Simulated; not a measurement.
```xyz
7
charge 1, multiplicity 1
S     0.6459    0.1809   -0.3174
C    -0.1840   -1.0997    0.4467
Si   -0.4437   -2.6130   -0.3804
S    -0.4714    1.9257   -0.2899
H    -0.5263   -0.9319    1.4687
H     1.5303    0.5821    0.6242
H    -0.6258    1.9155   -1.6275
```

What structure does this define?

Formula CH3S2Si(+). The point group is C1. Coordination: 1 S trigonal pyramidal; 1 C trigonal planar; 1 S bent.

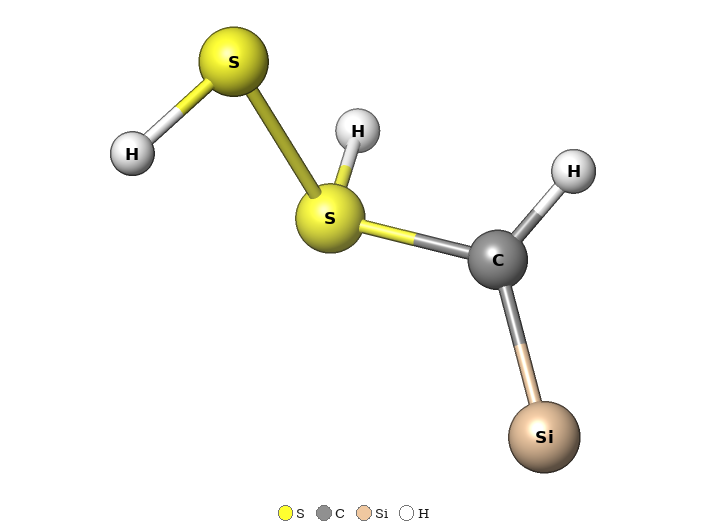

Figure made from data computed with an electronic-structure code.

Timing: the PBE-D4/def2-TZVPP run behind this (7 atoms in its input) took 2.6 s of wall time on 2 threads of Arm Neoverse V1. The host was shared with other jobs. The program was a development build.
